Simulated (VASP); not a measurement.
**Molecular dynamics, with input and output: MgHOF (part 1 of 4)**

System: MgHOF (disordered cell, 16 atoms in the cell).
Method: Kohn-Sham DFT of a periodic cell, PBE, VASP PAW PBE potentials, recommended, no spin polarisation (VASP 6.6.1).

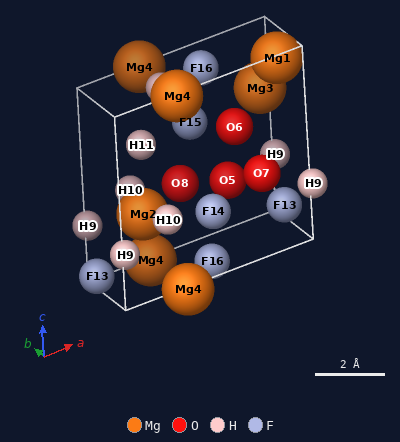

Figure 1. The input geometry (spheres-only view of the cell of the calculation, seen slightly off an axis; atoms are numbered from 1 in the order of the input).

## INCAR
```
SYSTEM = MgHOF
ALGO = Normal
EDIFF = 1E-5
ENCUT = 520
GGA = PE
IBRION = 0
ISIF = 2
ISMEAR = -1
ISYM = 0
LANGEVIN_GAMMA = 10 10 10 10
LASPH = .True.
LCHARG = .False.
LREAL = Auto
LWAVE = .False.
MDALGO = 3
NELM = 100
NELMIN = 4
NSW = 20
POTIM = 0.5
PREC = Accurate
RANDOM_SEED = 12467 0 0
SIGMA = 0.05
TEBEG = 300.0
TEEND = 300.0
```

## KPOINTS
```
k-points
0
Gamma
  3 3 3
  0 0 0
```

## POSCAR
```
MgHOF
1.0
    5.7987510000     -0.3880750000      0.9257500000
   -0.6703670000      5.0975320000      1.0419710000
    0.8672570000      0.5741450000      5.6106500000
Mg O H F
4 4 4 4
Direct
    0.8961650000      0.1720210000      0.9500460000
    0.1888120000      0.3793110000      0.3713690000
    0.9076450000      0.7465220000      0.7046820000
    0.3244740000      0.9613670000      0.9959200000
    0.6731370000      0.5360770000      0.3444000000
    0.6799640000      0.3026760000      0.6546410000
    0.7785960000      0.1417890000      0.3998880000
    0.4684020000      0.7754850000      0.3666910000
    0.0210440000      0.0424420000      0.2736950000
    0.2427260000      0.9772620000      0.3840180000
    0.2392690000      0.5849650000      0.6801460000
    0.3587680000      0.5780120000      0.9338670000
    0.9600630000      0.5367270000      0.1109830000
    0.5125940000      0.1418960000      0.3014650000
    0.5480740000      0.8409360000      0.6453030000
    0.5419420000      0.4085850000      0.9926300000
```

Run as:
```bash
cat potpaw_PBE.64/Mg/POTCAR potpaw_PBE.64/O/POTCAR potpaw_PBE.64/H/POTCAR potpaw_PBE.64/F/POTCAR > POTCAR
mpirun -np 1 vasp_std > vasp.out
```

## OSZICAR
```
N       E                     dE             d eps       ncg     rms          rms(c)
DAV:   1     0.413520681223E+03    0.41352E+03   -0.32358E+04  1148   0.143E+03
DAV:   2    -0.137344271197E+02   -0.42726E+03   -0.40066E+03  1490   0.297E+02
DAV:   3    -0.509024847336E+02   -0.37168E+02   -0.35553E+02  1314   0.951E+01
DAV:   4    -0.515254727820E+02   -0.62299E+00   -0.61794E+00  1279   0.126E+01
DAV:   5    -0.515380385426E+02   -0.12566E-01   -0.12554E-01  1358   0.145E+00    0.164E+01
DAV:   6    -0.507309178086E+02    0.80712E+00   -0.35495E+01  1302   0.345E+01    0.193E+01
DAV:   7    -0.463476526503E+02    0.43833E+01   -0.87544E+00  1511   0.227E+01    0.101E+01
DAV:   8    -0.452337507890E+02    0.11139E+01   -0.27675E+00  1578   0.120E+01    0.439E+00
DAV:   9    -0.451204831334E+02    0.11327E+00   -0.63223E-01  1431   0.604E+00    0.317E+00
DAV:  10    -0.451178886310E+02    0.25945E-02   -0.26782E-01  1485   0.412E+00    0.302E+00
DAV:  11    -0.450386923672E+02    0.79196E-01   -0.16050E-01  1612   0.328E+00    0.126E+00
DAV:  12    -0.450349296328E+02    0.37627E-02   -0.67487E-02  1559   0.187E+00    0.927E-01
DAV:  13    -0.450267121765E+02    0.82175E-02   -0.14119E-02  1581   0.895E-01    0.192E-01
DAV:  14    -0.450270631463E+02   -0.35097E-03   -0.30528E-03  1183   0.419E-01    0.127E-01
DAV:  15    -0.450270631955E+02   -0.49130E-07   -0.54805E-04  1478   0.215E-01    0.681E-02
DAV:  16    -0.450270696017E+02   -0.64063E-05   -0.15745E-04  1421   0.116E-01    0.383E-02
DAV:  17    -0.450270750517E+02   -0.54500E-05   -0.59003E-05  1232   0.557E-02
      1 T=   288. E= -.44430951E+02 F= -.45027075E+02 E0= -.44996374E+02  EK= 0.59612E+00 SP= 0.00E+00 SK= 0.00E+00
       N       E                     dE             d eps       ncg     rms          rms(c)
DAV:   1    -0.450152659054E+02    0.11804E-01   -0.70067E-01  1148   0.484E+00    0.309E-01
DAV:   2    -0.450197927367E+02   -0.45268E-02   -0.23559E-02  1426   0.106E+00    0.699E-01
DAV:   3    -0.450155384560E+02    0.42543E-02   -0.69186E-03  1535   0.623E-01    0.201E-01
DAV:   4    -0.450153166744E+02    0.22178E-03   -0.10240E-03  1446   0.253E-01    0.981E-02
DAV:   5    -0.450152982301E+02    0.18444E-04   -0.40977E-04  1447   0.137E-01    0.877E-02
DAV:   6    -0.450152380018E+02    0.60228E-04   -0.13519E-04  1416   0.858E-02    0.294E-02
DAV:   7    -0.450152297234E+02    0.82784E-05   -0.32640E-05   881   0.515E-02
      2 T=   278. E= -.44440201E+02 F= -.45015230E+02 E0= -.44984207E+02  EK= 0.57503E+00 SP= 0.00E+00 SK= 0.00E+00
       N       E                     dE             d eps       ncg     rms          rms(c)
DAV:   1    -0.450448247614E+02   -0.29587E-01   -0.35910E-02  1148   0.156E+00    0.823E-02
DAV:   2    -0.450454022382E+02   -0.57748E-03   -0.56793E-03  1225   0.444E-01    0.130E-01
DAV:   3    -0.450452599771E+02    0.14226E-03   -0.35506E-04  1568   0.144E-01    0.626E-02
DAV:   4    -0.450452301238E+02    0.29853E-04   -0.87760E-05  1103   0.695E-02    0.261E-02
DAV:   5    -0.450452297890E+02    0.33487E-06   -0.21606E-05   604   0.349E-02
      3 T=   283. E= -.44460228E+02 F= -.45045230E+02 E0= -.45013999E+02  EK= 0.58500E+00 SP= 0.00E+00 SK= 0.00E+00
       N       E                     dE             d eps       ncg     rms          rms(c)
DAV:   1    -0.451224113414E+02   -0.77181E-01   -0.17431E-02  1148   0.142E+00    0.599E-02
DAV:   2    -0.451228812232E+02   -0.46988E-03   -0.45484E-03  1156   0.409E-01    0.103E-01
DAV:   3    -0.451227936555E+02    0.87568E-04   -0.20679E-04  1504   0.113E-01    0.405E-02
DAV:   4    -0.451227823755E+02    0.11280E-04   -0.40753E-05  1024   0.466E-02    0.252E-02
DAV:   5    -0.451227799775E+02    0.23981E-05   -0.76081E-06   589   0.203E-02
      4 T=   314. E= -.44473933E+02 F= -.45122780E+02 E0= -.45091424E+02  EK= 0.64885E+00 SP= 0.00E+00 SK= 0.00E+00
       N       E                     dE             d eps       ncg     rms          rms(c)
DAV:   1    -0.452439762623E+02   -0.12119E+00   -0.86437E-03  1376   0.146E+00    0.506E-02
DAV:   2    -0.452443472190E+02   -0.37096E-03   -0.38886E-03  1168   0.353E-01    0.732E-02
DAV:   3    -0.452442971244E+02    0.50095E-04   -0.11404E-04  1408   0.843E-02    0.359E-02
DAV:   4    -0.452442869378E+02    0.10187E-04   -0.28183E-05   702   0.404E-02    0.186E-02
DAV:   5    -0.452442857568E+02    0.11810E-05   -0.86099E-06   584   0.203E-02
      5 T=   374. E= -.44471041E+02 F= -.45244286E+02 E0= -.45212945E+02  EK= 0.77324E+00 SP= 0.00E+00 SK= 0.00E+00
       N       E                     dE             d eps       ncg     rms          rms(c)
DAV:   1    -0.454135350476E+02   -0.16925E+00   -0.83696E-03  1151   0.164E+00    0.531E-02
DAV:   2    -0.454139642354E+02   -0.42919E-03   -0.45217E-03  1200   0.386E-01    0.601E-02
DAV:   3    -0.454139346596E+02    0.29576E-04   -0.93667E-05  1462   0.832E-02    0.308E-02
DAV:   4    -0.454139263881E+02    0.82715E-05   -0.22281E-05   682   0.357E-02
      6 T=   456. E= -.44470443E+02 F= -.45413926E+02 E0= -.45382745E+02  EK= 0.94348E+00 SP= 0.00E+00 SK= 0.00E+00
       N       E                     dE             d eps       ncg     rms          rms(c)
DAV:   1    -0.456291226532E+02   -0.21519E+00   -0.14175E-02  1389   0.193E+00    0.776E-02
DAV:   2    -0.456298798128E+02   -0.75716E-03   -0.70216E-03  1168   0.483E-01    0.151E-01
DAV:   3    -0.456297142182E+02    0.16559E-03   -0.26298E-04  1504   0.127E-01    0.516E-02
DAV:   4    -0.456296962451E+02    0.17973E-04   -0.64814E-05  1239   0.575E-02    0.249E-02
DAV:   5    -0.456296926617E+02    0.35834E-05   -0.14372E-05   601   0.290E-02
      7 T=   556. E= -.44479959E+02 F= -.45629693E+02 E0= -.45598780E+02  EK= 0.11497E+01 SP= 0.00E+00 SK= 0.00E+00
       N       E                     dE             d eps       ncg     rms          rms(c)
DAV:   1    -0.458933263193E+02   -0.26363E+00   -0.12520E-02  1390   0.216E+00    0.779E-02
DAV:   2    -0.458940371108E+02   -0.71079E-03   -0.72530E-03  1152   0.501E-01    0.116E-01
DAV:   3    -0.458939149151E+02    0.12220E-03   -0.27049E-04  1568   0.135E-01    0.487E-02
DAV:   4    -0.458938994245E+02    0.15491E-04   -0.65828E-05  1100   0.586E-02    0.293E-02
DAV:   5    -0.458938942965E+02    0.51281E-05   -0.13631E-05   602   0.293E-02
      8 T=   670. E= -.44507602E+02 F= -.45893894E+02 E0= -.45863390E+02  EK= 0.13863E+01 SP= 0.00E+00 SK= 0.00E+00
       N       E                     dE             d eps       ncg     rms          rms(c)
DAV:   1    -0.462017541588E+02   -0.30785E+00   -0.11099E-02  1262   0.232E+00    0.828E-02
DAV:   2    -0.462026149194E+02   -0.86076E-03   -0.83552E-03  1168   0.528E-01    0.147E-01
DAV:   3    -0.462024318358E+02    0.18308E-03   -0.40533E-04  1616   0.148E-01    0.641E-02
DAV:   4    -0.462024022435E+02    0.29592E-04   -0.62003E-05  1235   0.665E-02    0.277E-02
DAV:   5    -0.462023981978E+02    0.40458E-05   -0.19332E-05   593   0.313E-02
      9 T=   805. E= -.44536593E+02 F= -.46202398E+02 E0= -.46172393E+02  EK= 0.16658E+01 SP= 0.00E+00 SK= 0.00E+00
       N       E                     dE             d eps       ncg     rms          rms(c)
DAV:   1    -0.465611813253E+02   -0.35878E+00   -0.10681E-02  1372   0.260E+00    0.892E-02
DAV:   2    -0.465622759601E+02   -0.10946E-02   -0.85746E-03  1161   0.562E-01    0.233E-01
DAV:   3    -0.465618484240E+02    0.42754E-03   -0.49325E-04  1543   0.184E-01    0.509E-02
DAV:   4    -0.465618418785E+02    0.65454E-05   -0.94271E-05  1212   0.714E-02
     10 T=   974. E= -.44547909E+02 F= -.46561842E+02 E0= -.46532382E+02  EK= 0.20139E+01 SP= 0.00E+00 SK= 0.00E+00
       N       E                     dE             d eps       ncg     rms          rms(c)
DAV:   1    -0.469700857885E+02   -0.40824E+00   -0.13937E-02  1168   0.282E+00    0.955E-02
DAV:   2    -0.469716349468E+02   -0.15492E-02   -0.14883E-02  1150   0.703E-01    0.184E-01
DAV:   3    -0.469713542235E+02    0.28072E-03   -0.47907E-04  1600   0.176E-01    0.666E-02
DAV:   4    -0.469713338057E+02    0.20418E-04   -0.84846E-05  1304   0.678E-02    0.399E-02
DAV:   5    -0.469713222698E+02    0.11536E-04   -0.18688E-05   685   0.341E-02    0.224E-02
DAV:   6    -0.469713212623E+02    0.10074E-05   -0.14334E-05   592   0.270E-02
     11 T=  1163. E= -.44565150E+02 F= -.46971321E+02 E0= -.46942346E+02  EK= 0.24062E+01 SP= 0.00E+00 SK= 0.00E+00
       N       E                     dE             d eps       ncg     rms          rms(c)
DAV:   1    -0.474333994331E+02   -0.46208E+00   -0.16146E-02  1316   0.313E+00    0.104E-01
DAV:   2    -0.474346801265E+02   -0.12807E-02   -0.12071E-02  1151   0.645E-01    0.189E-01
DAV:   3    -0.474343741063E+02    0.30602E-03   -0.52115E-04  1656   0.187E-01    0.600E-02
DAV:   4    -0.474343562651E+02    0.17841E-04   -0.10349E-04  1366   0.786E-02    0.367E-02
DAV:   5    -0.474343465546E+02    0.97105E-05   -0.24777E-05   813   0.377E-02
     12 T=  1386. E= -.44567838E+02 F= -.47434347E+02 E0= -.47405834E+02  EK= 0.28665E+01 SP= 0.00E+00 SK= 0.00E+00
       N       E                     dE             d eps       ncg     rms          rms(c)
DAV:   1    -0.479554990060E+02   -0.52114E+00   -0.13226E-02  1182   0.336E+00    0.970E-02
DAV:   2    -0.479571000424E+02   -0.16010E-02   -0.16239E-02  1178   0.748E-01    0.146E-01
DAV:   3    -0.479569214390E+02    0.17860E-03   -0.54740E-04  1599   0.171E-01    0.774E-02
DAV:   4    -0.479568891211E+02    0.32318E-04   -0.10483E-04  1368   0.739E-02    0.418E-02
DAV:   5    -0.479568772391E+02    0.11882E-04   -0.20292E-05   837   0.360E-02    0.201E-02
DAV:   6    -0.479568758498E+02    0.13893E-05   -0.98286E-06   610   0.253E-02
     13 T=  1651. E= -.44542993E+02 F= -.47956876E+02 E0= -.47928790E+02  EK= 0.34139E+01 SP= 0.00E+00 SK= 0.00E+00
       N       E                     dE             d eps       ncg     rms          rms(c)
DAV:   1    -0.485366014475E+02   -0.57972E+00   -0.19757E-02  1148   0.369E+00    0.104E-01
DAV:   2    -0.485385915796E+02   -0.19901E-02   -0.18496E-02  1193   0.789E-01    0.223E-01
DAV:   3    -0.485381897441E+02    0.40184E-03   -0.69104E-04  1520   0.186E-01    0.586E-02
DAV:   4    -0.485381809103E+02    0.88338E-05   -0.10313E-04  1278   0.703E-02    0.356E-02
DAV:   5    -0.485381781804E+02    0.27299E-05   -0.15536E-05   725   0.364E-02
     14 T=  1943. E= -.44518894E+02 F= -.48538178E+02 E0= -.48510468E+02  EK= 0.40193E+01 SP= 0.00E+00 SK= 0.00E+00
       N       E                     dE             d eps       ncg     rms          rms(c)
DAV:   1    -0.491715271522E+02   -0.63335E+00   -0.24384E-02  1148   0.401E+00    0.993E-02
DAV:   2    -0.491735457089E+02   -0.20186E-02   -0.20792E-02  1311   0.835E-01    0.134E-01
DAV:   3    -0.491734271332E+02    0.11858E-03   -0.57902E-04  1583   0.165E-01    0.861E-02
DAV:   4    -0.491733905271E+02    0.36606E-04   -0.98631E-05  1392   0.750E-02    0.467E-02
DAV:   5    -0.491733868648E+02    0.36622E-05   -0.30708E-05   960   0.443E-02
     15 T=  2247. E= -.44526399E+02 F= -.49173387E+02 E0= -.49146051E+02  EK= 0.46470E+01 SP= 0.00E+00 SK= 0.00E+00
       N       E                     dE             d eps       ncg     rms          rms(c)
DAV:   1    -0.498470492533E+02   -0.67366E+00   -0.33518E-02  1164   0.421E+00    0.107E-01
DAV:   2    -0.498496374705E+02   -0.25882E-02   -0.28165E-02  1282   0.958E-01    0.997E-02
DAV:   3    -0.498496590226E+02   -0.21552E-04   -0.56492E-04  1560   0.160E-01    0.995E-02
DAV:   4    -0.498495881387E+02    0.70884E-04   -0.11294E-04  1384   0.773E-02    0.381E-02
DAV:   5    -0.498495891294E+02   -0.99072E-06   -0.26093E-05   894   0.399E-02
     16 T=  2546. E= -.44584192E+02 F= -.49849589E+02 E0= -.49822483E+02  EK= 0.52654E+01 SP= 0.00E+00 SK= 0.00E+00
       N       E                     dE             d eps       ncg     rms          rms(c)
DAV:   1    -0.505491699050E+02   -0.69958E+00   -0.74565E-02  1164   0.469E+00    0.124E-01
DAV:   2    -0.505526756557E+02   -0.35058E-02   -0.36728E-02  1328   0.111E+00    0.120E-01
DAV:   3    -0.505526292213E+02    0.46434E-04   -0.68027E-04  1536   0.169E-01    0.908E-02
DAV:   4    -0.505525942299E+02    0.34991E-04   -0.12309E-04  1360   0.784E-02    0.535E-02
DAV:   5    -0.505525901080E+02    0.41219E-05   -0.41892E-05  1040   0.505E-02
     17 T=  2868. E= -.44620044E+02 F= -.50552590E+02 E0= -.50525628E+02  EK= 0.59325E+01 SP= 0.00E+00 SK= 0.00E+00
       N       E                     dE             d eps       ncg     rms          rms(c)
DAV:   1    -0.512655400370E+02   -0.71295E+00   -0.77110E-02  1172   0.484E+00    0.116E-01
DAV:   2    -0.512687889656E+02   -0.32489E-02   -0.33947E-02  1274   0.109E+00    0.121E-01
DAV:   3    -0.512687963693E+02   -0.74037E-05   -0.62980E-04  1544   0.153E-01    0.109E-01
DAV:   4    -0.512687365817E+02    0.59788E-04   -0.12417E-04  1352   0.749E-02    0.506E-02
DAV:   5    -0.512687516132E+02   -0.15031E-04   -0.32140E-05   912   0.469E-02    0.460E-02
DAV:   6    -0.512687482107E+02    0.34024E-05   -0.26967E-05   823   0.467E-02
     18 T=  3183. E= -.44685872E+02 F= -.51268748E+02 E0= -.51241680E+02  EK= 0.65829E+01 SP= 0.00E+00 SK= 0.00E+00
       N       E                     dE             d eps       ncg     rms          rms(c)
DAV:   1    -0.519738542957E+02   -0.70510E+00   -0.58386E-02  1150   0.487E+00    0.125E-01
DAV:   2    -0.519769749396E+02   -0.31206E-02   -0.30499E-02  1342   0.102E+00    0.198E-01
DAV:   3    -0.519767271393E+02    0.24780E-03   -0.81077E-04  1504   0.178E-01    0.856E-02
DAV:   4    -0.519766896769E+02    0.37462E-04   -0.10265E-04  1376   0.679E-02    0.368E-02
DAV:   5    -0.519766910240E+02   -0.13471E-05   -0.17523E-05   744   0.347E-02
     19 T=  3463. E= -.44814353E+02 F= -.51976691E+02 E0= -.51949336E+02  EK= 0.71623E+01 SP= 0.00E+00 SK= 0.00E+00
       N       E                     dE             d eps       ncg     rms          rms(c)
DAV:   1    -0.526569695934E+02   -0.68028E+00   -0.50936E-02  1198   0.501E+00    0.984E-02
DAV:   2    -0.526596169395E+02   -0.26473E-02   -0.26129E-02  1269   0.963E-01    0.129E-01
DAV:   3    -0.526595440783E+02    0.72861E-04   -0.29302E-04  1536   0.125E-01    0.811E-02
DAV:   4    -0.526595323834E+02    0.11695E-04   -0.36052E-05  1040   0.440E-02    0.623E-02
DAV:   5    -0.526595543236E+02   -0.21940E-04   -0.49596E-05   904   0.470E-02    0.700E-02
DAV:   6    -0.526595374963E+02    0.16827E-04   -0.51086E-05  1052   0.503E-02    0.218E-02
DAV:   7    -0.526595390694E+02   -0.15731E-05   -0.17056E-05   599   0.311E-02
     20 T=  3743. E= -.44917348E+02 F= -.52659539E+02 E0= -.52631617E+02  EK= 0.77422E+01 SP= 0.00E+00 SK= 0.00E+00
```

## Parts of OUTCAR
```
SYSTEM = MgHOF
   EDIFF = 1E-5
   ENCUT = 520
   GGA = PE
   IBRION = 0
   ISIF = 2
   ISMEAR = -1
   ISYM = 0
   LASPH = .True.
   LREAL = Auto
   NELM = 100
   NELMIN = 4
   NSW = 20
   POTIM = 0.5
   PREC = Accurate
   TEBEG = 300.0

 ion  position               nearest neighbor table
   1  0.896  0.172  0.950-   9 2.17  13 2.36   7 2.40   6 2.42  14 2.48  16 2.57   3 2.94   3 2.94
                             4 2.96   2 3.02   4 3.28   2 3.64
   2  0.189  0.379  0.371-  10 2.17   9 2.17  12 2.25  13 2.36   8 2.43  14 2.43  16 2.46   7 2.47
                             5 2.78   1 3.02   4 3.03   3 3.21   3 3.35   4 3.48   1 3.64
   3  0.908  0.747  0.705-  10 2.14  11 2.23  15 2.35  16 2.36  13 2.41   6 2.63   7 2.69   1 2.94
                             1 2.94   2 3.21   2 3.35   4 3.55
   4  0.324  0.961  0.996-  10 2.15  12 2.16   9 2.19  15 2.35   6 2.42  16 2.48   8 2.52  13 2.61
                            14 2.62   1 2.96   2 3.03   1 3.28   2 3.48   3 3.55
   5  0.673  0.536  0.344-  13 1.81   6 1.87   8 1.88   2 2.78
   6  0.680  0.303  0.655-   7 1.87   5 1.87   4 2.42   1 2.42   3 2.63
   7  0.779  0.142  0.400-  15 1.81  14 1.81   6 1.87   1 2.40   2 2.47   3 2.69
   8  0.468  0.775  0.367-  14 1.81   5 1.88  15 1.89   2 2.43   4 2.52
   9  0.021  0.042  0.274-   1 2.17   2 2.17   4 2.19
  10  0.243  0.977  0.384-   3 2.14   4 2.15   2 2.17
  11  0.239  0.585  0.680-   3 2.23
  12  0.359  0.578  0.934-   4 2.16   2 2.25
  13  0.960  0.537  0.111-   5 1.81   2 2.36   1 2.36   3 2.41   4 2.61
  14  0.513  0.142  0.301-   7 1.81   8 1.81  16 1.87   2 2.43   1 2.48   4 2.62
  15  0.548  0.841  0.645-   7 1.81   8 1.89   3 2.35   4 2.35
  16  0.542  0.409  0.993-  14 1.87   3 2.36   2 2.46   4 2.48   1 2.57

IMPORTANT INFORMATION: All symmetrisations will be switched off!
NOSYMM: (Re-)initialisation of all symmetry stuff for point group C_1.

----------------------------------------------------------------------------------------

                                     Primitive cell

  volume of cell :     156.1187

  direct lattice vectors                    reciprocal lattice vectors
     5.798751000 -0.388075000  0.925750000     0.179364978  0.029880159 -0.030782722
    -0.670367000  5.097532000  1.041971000     0.017351335  0.203254966 -0.023481395
     0.867257000  0.574145000  5.610650000    -0.032817359 -0.042677290  0.187672380

  length of vectors
     5.884991795  5.245943954  5.706239621     0.184423955  0.205341243  0.195241523

  position of ions in fractional coordinates (direct lattice)
     0.896165000  0.172021000  0.950046000
     0.188812000  0.379311000  0.371369000
     0.907645000  0.746522000  0.704682000
     0.324474000  0.961367000  0.995920000
     0.673137000  0.536077000  0.344400000
     0.679964000  0.302676000  0.654641000
     0.778596000  0.141789000  0.399888000
     0.468402000  0.775485000  0.366691000
     0.021044000  0.042442000  0.273695000
     0.242726000  0.977262000  0.384018000
     0.239269000  0.584965000  0.680146000
     0.358768000  0.578012000  0.933867000
     0.960063000  0.536727000  0.110983000
     0.512594000  0.141896000  0.301465000
     0.548074000  0.840936000  0.645303000
     0.541942000  0.408585000  0.992630000

  ion indices of the primitive-cell ions
   primitive index   ion index
                 1           1
                 2           2
                 3           3
                 4           4
                 5           5
                 6           6
                 7           7
                 8           8
                 9           9
                10          10
                11          11
                12          12
                13          13
                14          14
                15          15
                16          16

----------------------------------------------------------------------------------------

 KPOINTS: k-points

Automatic generation of k-mesh.
 Grid dimensions read from file:
 generate k-points for:    3    3    3

 Generating k-lattice:
```

Run time: the PBE dynamics run behind this (16 atoms in its input) took 8.3 min (wall time) on one MPI rank of Intel Xeon 6975P-C (Granite Rapids). The host was shared, so the time is rough.
